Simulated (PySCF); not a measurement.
## Electronic structure of C3H3F6P (SMILES CP(C(F)(F)F)C(F)(F)F) in real space

Input file:

```
{"job": {"kind": "nmr", "xc": "PBE0", "basis": "pcSseg-1"}, "charge": 0, "multiplicity": 1}
C     -0.841086    -1.395893    -0.106519
P     -0.250949     0.100887    -0.990364
C     -0.788675     1.370398     0.317583
F     -0.539295     1.010659     1.581267
F     -0.222425     2.559645     0.118713
F     -2.116508     1.531767     0.218451
C      1.558457     0.012306    -0.416467
F      1.720701    -0.295809     0.874755
F      2.171874    -0.949738    -1.121497
F      2.207531     1.153440    -0.642479
H     -0.519636    -1.409205     0.936188
H     -0.454879    -2.272284    -0.626856
H     -1.929498    -1.415685    -0.160504
```

Command:

```sh
OMP_NUM_THREADS=1 python probes_run.py task.json out
```

Geometry: GFN2-xTB.

Computed with PySCF, PBE0/pcSseg-1, SCF density, gas phase, non-relativistic.

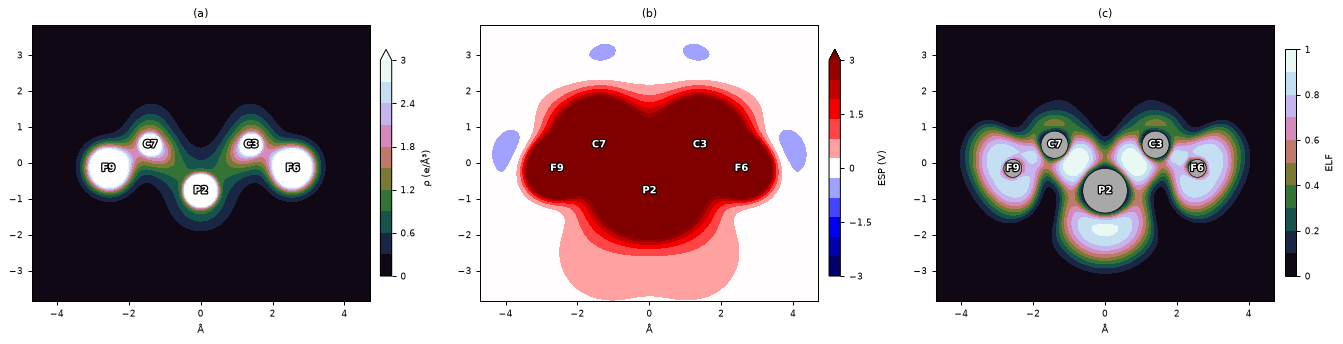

Figure 1. (a) total electron density; (b) electrostatic potential; (c) ELF on the plane of atoms C3, P2 and C7. Grey discs cover the atomic cores in the ELF map.

**What does the map show?**

- The section cuts through P, C and F sites.
- C–F (1.34 Å): the density is about 2.4 e/Å³ at the midpoint; the ELF peaks at about 0.85 between the atoms (a shared but strongly polarised pair).
- C–P (1.90 Å): the density is about 1.1 e/Å³ at the midpoint, with its minimum of 0.98 e/Å³ about 1.2 Å from C; the ELF peaks at about 1 between the atoms: a covalent bond.
- The ELF also peaks beside P2, F6 and F9, away from the bonds: lone-pair regions.
- In this plane, outside the dense part of the molecule, the potential is most negative (−0.4 V) near F6 and F9.

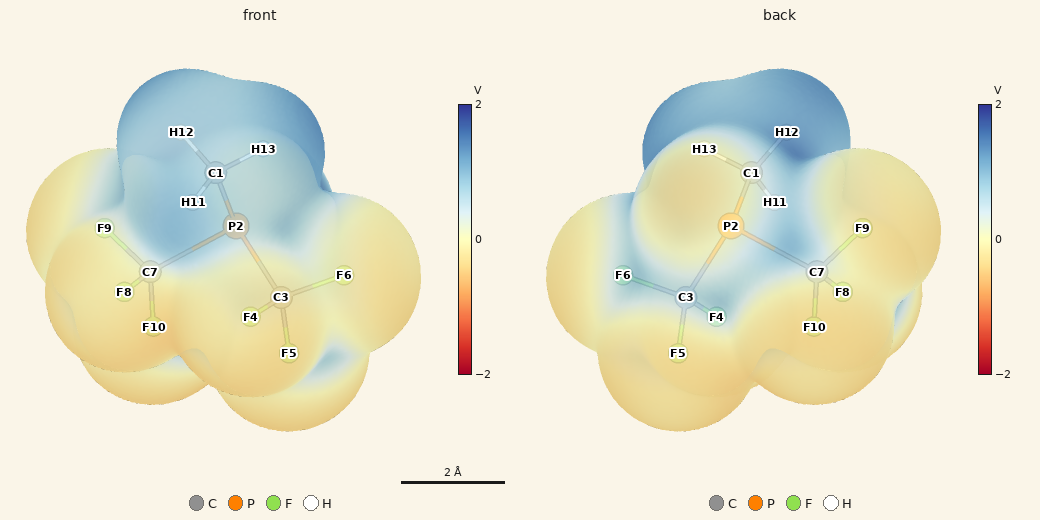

Figure 2. The electrostatic potential painted on the density surface at 0.002 e/bohr³, seen from the front and from behind; red is negative and blue positive.

**Where is the surface potential most negative and most positive?**

The most negative region (about −0.5 V) lies over F4, F5, F8 and F10, the most positive (about +1.5 V) over P2 and H12.

**What dipole moment does the calculation give?**

Its dipole moment is 2.41 D.

Run time: the PBE0/pcSseg-1 NMR shielding run behind this (13 atoms in its input) needed 54 s of wall time on one thread of Arm Neoverse N1, with a peak memory of 0.85 GiB. The host was shared with other jobs, which can slow a run.
